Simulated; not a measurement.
# Si2As3: one candidate structure, part 3 of 4

Aim: relax Si2As3 from this start, corundum type (R-3c, No. 167), and see where it ends.

DFT PBE, scalar-relativistic, plane waves, PAW. The steps go on from the part before.

## 4. Full relaxation

The input, input.yaml:

```yaml
crystal:
  lattice:
    - [3.1268895834, 1.8053105427, 5.8509375783]
    - [-3.1268895834, 1.8053105427, 5.8509375783]
    - [0.0, -3.6106210854, 5.8509375783]
  atoms:
    - { symbol: Si, position: [0.3518420867, 0.3518420867, 0.3518420867] }
    - { symbol: Si, position: [0.1481579133, 0.1481579133, 0.1481579133] }
    - { symbol: Si, position: [0.6481579133, 0.6481579133, 0.6481579133] }
    - { symbol: Si, position: [0.8518420867, 0.8518420867, 0.8518420867] }
    - { symbol: As, position: [0.545381372, 0.954618628, 0.25] }
    - { symbol: As, position: [0.25, 0.545381372, 0.954618628] }
    - { symbol: As, position: [0.954618628, 0.25, 0.545381372] }
    - { symbol: As, position: [0.454618628, 0.045381372, 0.75] }
    - { symbol: As, position: [0.75, 0.454618628, 0.045381372] }
    - { symbol: As, position: [0.045381372, 0.75, 0.454618628] }
basis:
  ecutwfc: 420
kpoints:
  mp_grid: { grid: [6, 6, 6] }
hamiltonian:
  xc: pbe
scf:
  occupations: { method: gaussian, width: 0.1 }
output:
  forces: true
  stress: true
  eigenvalues: true
relax:
  adjacent_minimum: "off"
  f_tol: 0.01
  max_steps: 80
  cell: { stress_tol: 0.05 }
```

The run is started by

```
$ dft run input.yaml --threads 1 --pin off --max-ram 2560MiB --backend cpu --events-out ev --progress --plain --runs-dir out
```

Standard output:

```text
Warning: RAYON_NUM_THREADS=1 ignored (pool sized by the plan → 1); use --threads N
Engine: dft, aarch64-unknown-linux-gnu
Pseudopotentials: kind: paw
Pseudopotential: Si, paw, valence charge 4, recommended cutoff 420 eV (normal), Si.paw
Pseudopotential: As, paw, valence charge 15, recommended cutoff 420 eV (normal), As.paw
Functional definition: PBE
  parameter kappa = 0.804
  parameter beta = 0.06672455060314922
  exchange = pbe_x(kappa = kappa, mu = beta*pi^2/3)
  correlation = pbe_c(beta = beta)
Crystal: 10 atoms, lattice volume = 198.171 Å³
Basis set: ecut = 420 eV, 3919 PW (Γ), exchange–correlation on 96×96×96 points (8 copies of the dense FFT grid, shifted against one another)
Bands: 64, of which v1, the nominal top of the filled ones, is band 53 counted from 1 (52 counted from 0)
Symmetry: 12 space group operations
Space group: R-3c (ITA 167), of the structure as read, at distance tolerance 5.8e-5 Å
k-points: 32 of 216
Non-local potential: Si, projectors of the file, l = 0: 2, l = 1: 2, l = 2: 2
Non-local potential: As, projectors of the file, l = 0: 2, l = 1: 2, l = 2: 3, l = 3: 1
PAW form: soft (Blöchl's): semilocal exchange-correlation on the pseudo side does not see the compensation charge
PAW one-centre angular grid: Si, 110 points (default); XC on 64 Gauss nodes
PAW one-centre angular grid: As, 590 points (default); XC on 64 Gauss nodes
Initial density: superposition of atomic densities (neutral atoms: chi_scale 0, normalization atom), corrected by the library's trained network
Initial wavefunctions: pseudopotential atomic-orbital guess
Functional: x = pbe(κ = 0.804, μ = 0.2195149727645171), c = pbe(β = 0.06672455060314922)
SCF iter   1: F=—  HF=-31677.957953 eV  |F-HF|=—  |Δ(HF+E_count)|=         —  Δρ=2.11e-3  dr2=7.99e-3  ethr=1.77e-3  ⟨swp⟩=6.8  Hψ=8038  notcnv=0  defer=14
preconditioner: auto → LDOS  [metal: Δε(μ)=0.021 eV  Ē_g=8.516 eV  σ=0.100 eV  W_gap=0.12  n_scr=58 (ndim 8)  ℏωp=17.9 eV  f_vac=0.012  D(μ)=5.05/eV (n_scr^D=32)  β→1.0]
SCF iter   2: F=—  HF=-31677.958732 eV  |F-HF|=—  |Δ(HF+E_count)|=   7.79e-4  Δρ=7.23e-4  dr2=2.11e-3  ethr=7.54e-6  ⟨swp⟩=2.0  Hψ=3095  notcnv=0  defer=24
SCF iter   3: F=—  HF=-31677.958310 eV  |F-HF|=—  |Δ(HF+E_count)|=   4.22e-4  Δρ=2.44e-4  dr2=3.23e-4  ethr=1.99e-6  ⟨swp⟩=2.0  Hψ=2605  notcnv=0  defer=24
SCF iter   4: F=—  HF=-31677.958239 eV  |F-HF|=—  |Δ(HF+E_count)|=   7.12e-5  Δρ=5.44e-5  dr2=1.08e-5  ethr=3.05e-7  ⟨swp⟩=2.0  Hψ=2554  notcnv=0  defer=24
SCF iter   5: F=—  HF=-31677.958254 eV  |F-HF|=—  |Δ(HF+E_count)|=   1.58e-5  Δρ=1.17e-5  dr2=3.88e-7  ethr=1.02e-8  ⟨swp⟩=2.0  Hψ=2632  notcnv=0  defer=24
SCF iter   6: F=-31677.958255 eV  HF=-31677.958255 eV  |F-HF|=3.00e-8  |Δ(HF+E_count)|=   2.72e-7  Δρ=2.71e-6  dr2=2.29e-8  ethr=9.43e-11  ⟨swp⟩=9.2  Hψ=9205  notcnv=0
SCF 1 converged in 6 iterations: F = -31677.958255 eV  dr2 = 2.29e-8
relax step   1: F+E_penalty+E_count = -31677.95825467 eV  Δ(F+E_penalty+E_count) = +0.000e0 eV  max|allowed force component| = 4.437e-2 eV/Å  Δτ_max = 0.0000 Å  P = -0.109 GPa  Ω = 198.171 Å³  (6 SCF iters, dr2 threshold 1.00e-7 eV, accepted)
Crystal: 10 atoms, lattice volume = 197.769 Å³
Basis set: ecut = 420 eV, 3877 PW (Γ), exchange–correlation on 96×96×96 points (8 copies of the dense FFT grid, shifted against one another)
Initial density: handed on by an earlier stage of this run
Initial wavefunctions: those handed on with the density
iter 1 solved again at ethr=1.14e-6 eV; its pass at ethr=3.10e-3 eV (dr2=1.21e-3 eV) is discarded
SCF iter   1: F=—  HF=-31677.965608 eV  |F-HF|=—  |Δ(HF+E_count)|=         —  Δρ=9.11e-4  dr2=1.20e-3  ethr=1.14e-6  ⟨swp⟩=2.1  Hψ=9412  notcnv=0
preconditioner: auto → LDOS  [metal: Δε(μ)=0.033 eV  Ē_g=8.524 eV  σ=0.100 eV  W_gap=0.18  n_scr=58 (ndim 8)  ℏωp=17.9 eV  f_vac=0.012  D(μ)=6.19/eV (n_scr^D=52)  β→1.0]
SCF iter   2: F=—  HF=-31677.965543 eV  |F-HF|=—  |Δ(HF+E_count)|=   6.49e-5  Δρ=1.46e-4  dr2=3.39e-5  ethr=1.13e-6  ⟨swp⟩=2.0  Hψ=2684  notcnv=0
SCF iter   3: F=—  HF=-31677.965563 eV  |F-HF|=—  |Δ(HF+E_count)|=   2.01e-5  Δρ=3.54e-5  dr2=2.50e-6  ethr=9.43e-10  ⟨swp⟩=8.0  Hψ=10026  notcnv=0
SCF iter   4: F=-31677.965563 eV  HF=-31677.965563 eV  |F-HF|=1.22e-7  |Δ(HF+E_count)|=   2.82e-7  Δρ=9.27e-6  dr2=2.03e-7  ethr=9.43e-10  ⟨swp⟩=5.1  Hψ=8136  notcnv=0
SCF 2 converged in 4 iterations: F = -31677.965563 eV  dr2 = 2.03e-7
relax step   2: F+E_penalty+E_count = -31677.96556324 eV  Δ(F+E_penalty+E_count) = -7.309e-3 eV  max|allowed force component| = 1.793e-2 eV/Å  Δτ_max = 0.0073 Å  P = +0.065 GPa  Ω = 197.769 Å³  energy of the carried Pulay correction = +5.610e-5 eV  (4 SCF iters, dr2 threshold 1.00e-6 eV, accepted)
Crystal: 10 atoms, lattice volume = 197.847 Å³
Basis set: ecut = 420 eV, 3895 PW (Γ), exchange–correlation on 96×96×96 points (8 copies of the dense FFT grid, shifted against one another)
iter 1 solved again at ethr=3.71e-7 eV; its pass at ethr=3.10e-3 eV (dr2=3.94e-4 eV) is discarded
SCF iter   1: F=—  HF=-31677.966847 eV  |F-HF|=—  |Δ(HF+E_count)|=         —  Δρ=4.70e-4  dr2=3.34e-4  ethr=3.71e-7  ⟨swp⟩=2.9  Hψ=9154  notcnv=0
preconditioner: auto → LDOS  [metal: Δε(μ)=0.017 eV  Ē_g=8.518 eV  σ=0.100 eV  W_gap=0.10  n_scr=58 (ndim 8)  ℏωp=17.9 eV  f_vac=0.012  D(μ)=6.71/eV (n_scr^D=58)  β→1.0]
SCF iter   2: F=—  HF=-31677.966830 eV  |F-HF|=—  |Δ(HF+E_count)|=   1.68e-5  Δρ=1.18e-4  dr2=4.67e-5  ethr=3.15e-7  ⟨swp⟩=2.0  Hψ=2712  notcnv=0
SCF iter   3: F=—  HF=-31677.966833 eV  |F-HF|=—  |Δ(HF+E_count)|=   2.18e-6  Δρ=5.05e-5  dr2=1.41e-5  ethr=4.41e-8  ⟨swp⟩=3.0  Hψ=4062  notcnv=0
SCF iter   4: F=—  HF=-31677.966839 eV  |F-HF|=—  |Δ(HF+E_count)|=   6.95e-6  Δρ=1.49e-5  dr2=9.60e-7  ethr=1.33e-8  ⟨swp⟩=2.0  Hψ=2574  notcnv=0
SCF iter   5: F=—  HF=-31677.966839 eV  |F-HF|=—  |Δ(HF+E_count)|=   1.91e-7  Δρ=3.12e-6  dr2=4.53e-8  ethr=9.06e-10  ⟨swp⟩=2.0  Hψ=2586  notcnv=0
SCF iter   6: F=-31677.966839 eV  HF=-31677.966839 eV  |F-HF|=3.02e-10  |Δ(HF+E_count)|=   2.23e-9  Δρ=3.64e-7  dr2=5.16e-10  ethr=3.90e-11  ⟨swp⟩=4.8  Hψ=6801  notcnv=0
SCF 3 converged in 6 iterations: F = -31677.966839 eV  dr2 = 5.16e-10
relax step   3: F+E_penalty+E_count = -31677.96683929 eV  Δ(F+E_penalty+E_count) = -1.276e-3 eV  max|allowed force component| = 3.030e-2 eV/Å  Δτ_max = 0.0041 Å  P = +0.004 GPa  Ω = 197.847 Å³  energy of the carried Pulay correction = +4.524e-5 eV  (6 SCF iters, dr2 threshold 4.14e-8 eV, accepted)
[... 12 lines left out ...]
relax step   4: F+E_penalty+E_count = -31677.96858757 eV  Δ(F+E_penalty+E_count) = -1.748e-3 eV  max|allowed force component| = 7.812e-2 eV/Å  Δτ_max = 0.0345 Å  P = -0.110 GPa  Ω = 197.896 Å³  energy of the carried Pulay correction = +3.840e-5 eV  (7 SCF iters, dr2 threshold 5.74e-8 eV, accepted)
[... 11 lines left out ...]
relax step   5: F+E_penalty+E_count = -31677.97039532 eV  Δ(F+E_penalty+E_count) = -1.808e-3 eV  max|allowed force component| = 1.380e-2 eV/Å  Δτ_max = 0.0179 Å  P = -0.046 GPa  Ω = 197.372 Å³  energy of the carried Pulay correction = +1.116e-4 eV  (6 SCF iters, dr2 threshold 3.81e-7 eV, accepted)
[... 11 lines left out ...]
relax step   6: F+E_penalty+E_count = -31677.96654608 eV  Δ(F+E_penalty+E_count) = +3.849e-3 eV  max|allowed force component| = 5.427e-2 eV/Å  Δτ_max = 0.0302 Å  P = +0.146 GPa  Ω = 197.140 Å³  energy of the carried Pulay correction = +1.441e-4 eV  (6 SCF iters, dr2 threshold 1.54e-7 eV, rejected (line search))
[... 14 lines left out ...]
relax step   7: F+E_penalty+E_count = -31677.97172598 eV  Δ(F+E_penalty+E_count) = -1.331e-3 eV  max|allowed force component| = 2.484e-2 eV/Å  Δτ_max = 0.0030 Å  P = +0.006 GPa  Ω = 197.401 Å³  energy of the carried Pulay correction = +1.075e-4 eV  (10 SCF iters, accepted)
[... 10 lines left out ...]
relax step   8: F+E_penalty+E_count = -31677.97213058 eV  Δ(F+E_penalty+E_count) = -4.046e-4 eV  max|allowed force component| = 5.128e-4 eV/Å  Δτ_max = 0.0011 Å  P = +0.011 GPa  Ω = 197.374 Å³  energy of the carried Pulay correction = +1.114e-4 eV  (5 SCF iters, dr2 threshold 4.68e-8 eV, accepted)
Basis set: ecut = 420 eV, 3841 PW (Γ), exchange–correlation on 90×90×90 points (8 copies of the dense FFT grid, shifted against one another)
Initial wavefunctions: pseudopotential atomic-orbital guess (no wavefunctions were taken with the density)
iter 1 solved again at ethr=1.40e-8 eV; its pass at ethr=3.10e-3 eV (dr2=1.49e-5 eV) is discarded
SCF iter   1: F=—  HF=-31677.972243 eV  |F-HF|=—  |Δ(HF+E_count)|=         —  Δρ=2.42e-5  dr2=1.24e-7  ethr=1.40e-8  ⟨swp⟩=3.9  Hψ=13442  notcnv=0
SCF iter   2: F=—  HF=-31677.972255 eV  |F-HF|=—  |Δ(HF+E_count)|=   1.18e-5  Δρ=1.27e-5  dr2=4.91e-8  ethr=1.17e-10  ⟨swp⟩=2.1  Hψ=3512  notcnv=0
SCF iter   3: F=—  HF=-31677.972256 eV  |F-HF|=—  |Δ(HF+E_count)|=   1.45e-6  Δρ=1.33e-6  dr2=7.93e-9  ethr=4.63e-11  ⟨swp⟩=2.0  Hψ=2782  notcnv=0
SCF iter   4: F=—  HF=-31677.972256 eV  |F-HF|=—  |Δ(HF+E_count)|=   1.12e-9  Δρ=9.22e-7  dr2=3.70e-9  ethr=7.48e-12  ⟨swp⟩=2.0  Hψ=3625  notcnv=0
SCF iter   5: F=—  HF=-31677.972256 eV  |F-HF|=—  |Δ(HF+E_count)|=   3.60e-9  Δρ=2.03e-7  dr2=1.23e-10  ethr=3.49e-12  ⟨swp⟩=2.0  Hψ=2783  notcnv=0
SCF iter   6: F=-31677.972256 eV  HF=-31677.972256 eV  |F-HF|=7.28e-12  |Δ(HF+E_count)|=  1.24e-10  Δρ=5.01e-8  dr2=6.86e-12  ethr=1.00e-12  ⟨swp⟩=4.6  Hψ=6657  notcnv=0
SCF 9 converged in 6 iterations: F = -31677.972256 eV  dr2 = 6.86e-12
relax step   9: F+E_penalty+E_count = -31677.97225646 eV  Δ(F+E_penalty+E_count) = -1.259e-4 eV  max|allowed force component| = 4.860e-4 eV/Å  Δτ_max = 0.0000 Å  P = +0.012 GPa  Ω = 197.374 Å³  stress off target by 1.25e-2 GPa  SCF on the basis re-selected at this cell (its energy is not comparable with the rows above)  (6 SCF iters)
basis re-selected at this cell: Δ(F+E_penalty+E_count) = -1.259e-4 eV, ΔP = +0.001 GPa vs the last step (what re-selecting the basis moved, of the pressure what is left beyond the Pulay correction that the steps carried, after the strain that the cell walked since its last selection, with what the two solves' SCF thresholds leave and, on support functions, any second-order correction that the steps lacked; it is no measure of the basis error at this ecutwfc). The dense FFT grid was sized anew with the basis: this SCF ran on 45×45×45 points, the steps before it on 48×48×48, so part of this shift can come from that change (see relax.cell in the input reference). This SCF's stress stands 1.25e-2 GPa from its target on what of the cell is left free (relax.cell.stress_tol is 5.00e-2 GPa) and its largest allowed force component is 4.86e-4 eV/Å (relax.f_tol is 1.00e-2 eV/Å): within both
SCF converged after 6 iterations
Free energy (F): -31677.972256 eV
Harris-Foulkes:  -31677.972256 eV  (|F-HF|=7.28e-12)
Internal energy: -31677.941525 eV  (E = F + TS)
E sigma→0 (E₀):  -31677.956891 eV
Entropy (-TS):   -0.030732 eV (-3.073 meV/atom)
Fermi energy:    9.426509 eV
--- Per-component energies (eV) ---
  E_band       = -1391.773884
  E_kinetic    = 782.349953
  E_local      = -11066.609179  (includes V_loc(G=0)·N_el)
  E_nonlocal   = -3925.218499
  E_hartree    = 6048.604887
  E_xc         = -697.647473
  E_vxc        = -664.903372  (∫ρ·V_xc dr)
  E_paw        = -13059.543124  (= ΣΔE_a)
  E_vpaw       = 1385.397339  (= ΣTr[D̂ρ^β])
  E_aug_tail   = 0.000067  (compensation charges beyond the density's cutoff)
  E_ewald      = -9759.878157
  E_smearing   = -0.030732  (= −TS)
  E_closure    = -0.000000  (closes the sum)
  Σ components = -31677.972256   (vs F -31677.972256, Δ=0.00e0)
--- Forces (eV/Å), atoms counted from 1 ---
  atom   1  Si    -0.00000000    -0.00000000    -0.00025612
  atom   2  Si     0.00000000    -0.00000000     0.00025612
  atom   3  Si     0.00000000     0.00000000     0.00025612
  atom   4  Si    -0.00000000     0.00000000    -0.00025612
  atom   5  As     0.00048602     0.00000000    -0.00000000
  atom   6  As    -0.00024301     0.00042090    -0.00000000
  atom   7  As    -0.00024301    -0.00042090     0.00000000
  atom   8  As    -0.00048602    -0.00000000     0.00000000
  atom   9  As     0.00024301    -0.00042090     0.00000000
  atom  10  As     0.00024301     0.00042090    -0.00000000
  max |Σ_I F_I| component: 6.94e-18 eV/Å
--- Stress (GPa, compression-positive) ---
        0.012510      -0.000000      -0.000000
       -0.000000       0.012510      -0.000000
       -0.000000      -0.000000       0.010035
  P = ⅓ Tr σ = 0.0117 GPa (0.117 kbar)
--- Band table (eV; the first three rows and the last of 32) ---
  k-point 0: bands = ["-26.0654", "-26.0610", "-26.0610", "-26.0608", "-26.0608", "-26.0602", "-26.0589", "-26.0567", "-26.0551", "-26.0551", "-26.0534", "-26.0534", "-26.0504", "-26.0504", "-26.0494", "-26.0480", "-26.0479", "-26.0479", "-26.0476", "-26.0476", "-26.0470", "-26.0470", "-26.0455", "-26.0449", "-26.0438", "-26.0427", "-26.0427", "-26.0425", "-26.0413", "-26.0413", "-4.6948", "-1.6641", "-1.3935", "-1.3935", "-0.7168", "-0.7168", "0.1605", "0.4660", "1.9852", "3.5180", "3.5180", "4.1810", "4.9152", "4.9152", "5.3784", "7.9631", "7.9631", "8.1385", "8.3969", "8.8945", "8.8945", "9.3458", "9.3458", "9.9624", "9.9624", "11.4168", "12.2218", "13.0767", "13.0767", "13.1169", "13.1169", "13.1673", "14.2073", "14.4504"]
  k-point 1: bands = ["-26.0652", "-26.0615", "-26.0610", "-26.0609", "-26.0607", "-26.0601", "-26.0588", "-26.0571", "-26.0548", "-26.0548", "-26.0533", "-26.0533", "-26.0505", "-26.0505", "-26.0494", "-26.0484", "-26.0479", "-26.0478", "-26.0477", "-26.0474", "-26.0471", "-26.0471", "-26.0452", "-26.0448", "-26.0436", "-26.0427", "-26.0426", "-26.0425", "-26.0414", "-26.0413", "-4.5682", "-1.9947", "-1.4930", "-1.4454", "-0.9616", "-0.7562", "0.4715", "0.8686", "1.7127", "3.8128", "3.9245", "4.1666", "4.9545", "5.4650", "5.9132", "6.4963", "7.6810", "7.7292", "8.5567", "8.5574", "8.8954", "9.0143", "9.8934", "9.9224", "10.3006", "11.8455", "12.0639", "12.3697", "12.3707", "12.8280", "13.3662", "13.6382", "14.0348", "14.1145"]
  k-point 2: bands = ["-26.0645", "-26.0625", "-26.0611", "-26.0610", "-26.0606", "-26.0602", "-26.0587", "-26.0579", "-26.0544", "-26.0543", "-26.0531", "-26.0530", "-26.0508", "-26.0506", "-26.0493", "-26.0486", "-26.0482", "-26.0480", "-26.0478", "-26.0477", "-26.0471", "-26.0470", "-26.0447", "-26.0445", "-26.0433", "-26.0428", "-26.0426", "-26.0426", "-26.0415", "-26.0413", "-4.1936", "-2.8084", "-1.5185", "-1.4652", "-1.2063", "-0.9154", "0.8405", "1.3589", "1.7535", "3.8524", "4.5044", "4.9047", "5.4040", "5.5716", "6.3745", "6.6015", "6.7218", "7.1326", "8.0230", "8.2932", "8.5031", "8.6821", "9.5810", "9.8781", "10.8167", "10.8959", "11.5500", "11.9859", "12.4711", "13.0266", "13.2773", "13.5344", "13.6461", "14.0343"]
  k-point 31: bands = ["-26.0635", "-26.0635", "-26.0611", "-26.0611", "-26.0611", "-26.0611", "-26.0575", "-26.0575", "-26.0531", "-26.0531", "-26.0531", "-26.0531", "-26.0490", "-26.0490", "-26.0490", "-26.0490", "-26.0481", "-26.0481", "-26.0481", "-26.0481", "-26.0479", "-26.0479", "-26.0454", "-26.0454", "-26.0433", "-26.0433", "-26.0424", "-26.0424", "-26.0424", "-26.0424", "-3.7261", "-3.7261", "-1.1376", "-1.1376", "-1.1376", "-1.1376", "0.9037", "0.9037", "3.4243", "3.4243", "4.8526", "4.8526", "4.8526", "4.8526", "6.2548", "6.2548", "7.2797", "7.2797", "7.2797", "7.2797", "9.5003", "9.5003", "9.5003", "9.5003", "9.6164", "9.6164", "11.4048", "11.4048", "13.4379", "13.4379", "13.4379", "13.4379", "14.6462", "14.6462"]
--- Relaxed structure (8 steps of the walk, 7 accepted, 1 SCFs on fresh bases) ---
  F+E_penalty+E_count = -31677.97225646 eV   max|allowed force component| = 4.860e-4 eV/Å   (the final SCF, on the basis selected at the relaxed cell)
  cell:  # Å, volume = 197.3737 Å³
    - [3.1793704846470088, 1.8356104051645017, 5.636588374121015]
    - [-3.1793704846470088, 1.8356104051645017, 5.636588374121015]
    - [1.7859810549235024e-33, -3.671220810329003, 5.636588374121015]
  atoms:
    - { symbol: Si, position: [0.3538068592921267, 0.3538068592921267, 0.3538068592921267] }
    - { symbol: Si, position: [0.1461931407078734, 0.1461931407078734, 0.14619314070787337] }
    - { symbol: Si, position: [0.6461931407078736, 0.6461931407078736, 0.6461931407078736] }
    - { symbol: Si, position: [0.8538068592921264, 0.8538068592921264, 0.8538068592921264] }
    - { symbol: As, position: [0.5472552346260124, 0.9527447653739877, 0.2500000000000001] }
    - { symbol: As, position: [0.2500000000000001, 0.5472552346260123, 0.9527447653739878] }
    - { symbol: As, position: [0.9527447653739876, 0.24999999999999994, 0.5472552346260123] }
    - { symbol: As, position: [0.4527447653739878, 0.04725523462601228, 0.75] }
    - { symbol: As, position: [0.75, 0.4527447653739878, 0.04725523462601233] }
    - { symbol: As, position: [0.04725523462601228, 0.75, 0.4527447653739878] }
```

Run time: 4.4 min. Hardware: 1 thread of Arm Neoverse V2, shared host; peak memory 0.64 GiB.

Step by step:

```
step  E - E(step 1) (eV/cell)  largest force component (eV/Å)  pressure (GPa)  volume (Å³)
   1                   0.0000                          0.0444           -0.11       198.17
   2                  -0.0073                          0.0179            0.06       197.77
   3                  -0.0086                          0.0303            0.00       197.85
   4                  -0.0103                          0.0781           -0.11       197.90
   5                  -0.0121                          0.0138           -0.05       197.37
   6                  -0.0083                          0.0543            0.15       197.14
   7                  -0.0135                          0.0248            0.01       197.40
   8                  -0.0139                          0.0005            0.01       197.37
   9                  -0.0140                          0.0005            0.01       197.37
```

Step 1 is the start. Step 9 repeats the geometry before it on a plane-wave basis chosen anew for that cell, so its energy need not be comparable with the rows above. Step 6 was tried and not accepted.

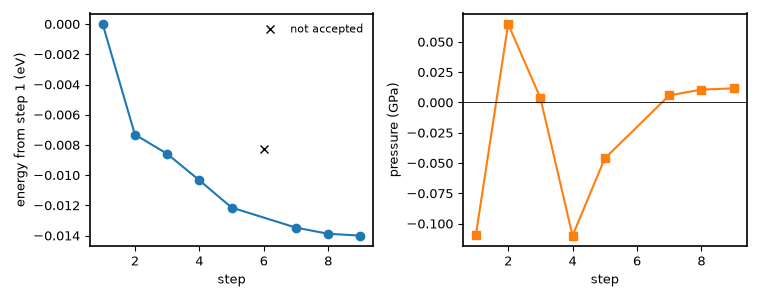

Energy and pressure along the relaxation.

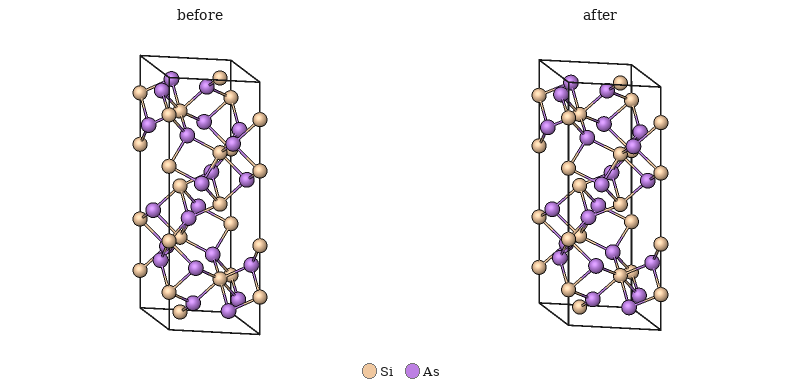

The structure before (left) and after (right) the relaxation, drawn at the same scale.

Lengths and angles in the start's conventional setting:

|  | before | after | change |
| --- | --- | --- | --- |
| a (Å) | 6.254 | 6.359 | +1.7 % |
| b (Å) | 6.254 | 6.359 | +1.7 % |
| c (Å) | 17.553 | 16.910 | -3.7 % |
| volume (Å³/atom) | 19.82 | 19.74 | -0.4 % |
| shortest distance (Å) | 2.488 | 2.482 | -0.2 % |
| space group (0.01 Å) | R-3c | R-3c | same |

Forces and stress were held to the start's 12 operations: a distortion of lower symmetry was not tested.

[end of part 3 of 4]
